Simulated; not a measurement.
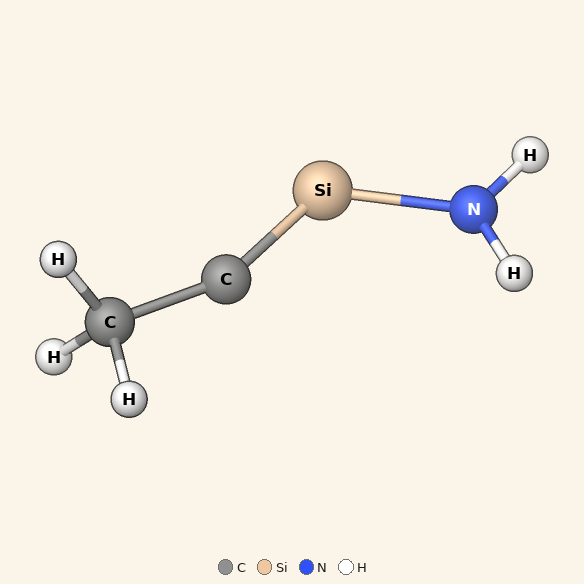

Computed geometry: PBE0-D4/def2-TZVP optimisation. No frequency run is at hand to confirm it as a minimum. Method: RKS PBE0-D4/def2-TZVPP.

Q: Estimate the dispersion correction.

A: −13.1 kJ/mol.

Q: Give the HOMO–LUMO gap at this level.

A: 2.95 eV.

Q: Estimate the HOMO energy (Kohn–Sham orbital).

A: −5.48 eV.

Timing: the PBE0-D4/def2-TZVPP run behind this (9 atoms in its input) took 3.3 s on 2 threads of Arm Neoverse V1. The host was shared, and the program was a development build.
